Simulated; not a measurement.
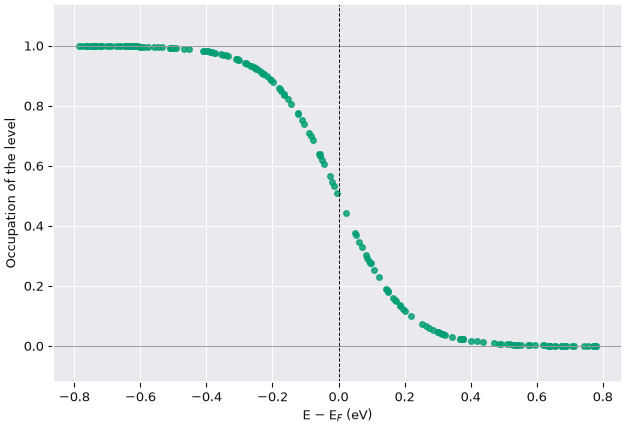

Occupations of the one-electron levels of the k mesh against their energy, from a run on Ir, space group Pm-3m (No. 221), 1 atom in the cell, with the program.

Which smearing scheme was used (Fermi-Dirac, Gaussian, Methfessel-Paxton or cold), and about what width?

Fermi-Dirac smearing with a width of 0.1 eV. The occupations stay between 0 and 1 and have long exponential tails; the slope at the Fermi level is 1/(4 × width).

Timing: the run behind this took 17 s on one thread of Arm Neoverse V1. The host was shared, and the program was a development build.
